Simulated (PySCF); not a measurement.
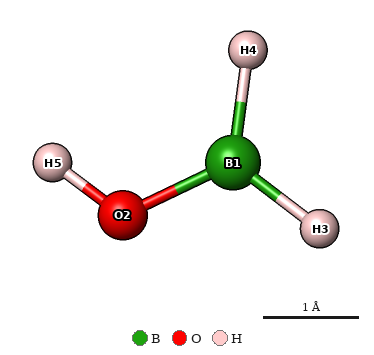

BH3O, before the relaxation. The picture is a ball-and-stick view, seen at a tilt.

The start comes from GFN2-xTB. Its atoms were then displaced at random by about 0.01 Å.

Method: PBE0-D3(BJ)/def2-SVP geometry optimisation, gas phase in PySCF.

```xyz
5

B    -0.3980   -0.0131   -0.0086
O     0.7967   -0.4727   -0.2040
H    -1.3183   -0.6755   -0.3811
H    -0.5873    1.0653    0.4840
H     1.5405    0.0620    0.0719
```

Predict the outcome.

Answer. The energy falls by 0.079 eV in 5 geometry steps. The atom that moves furthest after the best rigid fit is O2 (0.043 Å). Largest moves by element: O 0.043 Å, H 0.031 Å, B 0.018 Å. Near-neighbour distances that change, for instance: B1–O2 1.295 → 1.345 Å, B1–H3 1.193 → 1.208 Å, B1–H4 1.201 → 1.214 Å, O2–H5 0.957 → 0.963 Å. Bond angles that change, for instance: B1–O2–H5 118.4° → 113.3°.

Final geometry:

```xyz
5

B    -0.4098   -0.0062   -0.0202
O     0.8247   -0.5030   -0.2175
H    -1.3375   -0.6909   -0.3824
H    -0.5684    1.0813    0.4964
H     1.5245    0.0848    0.0859
```

Run time: the PBE0-D3(BJ)/def2-SVP geometry optimisation behind this (5 atoms in its input) took 2.7 s on one thread of Arm Neoverse V1, with a peak memory of 0.24 GiB. The host was shared with other jobs.
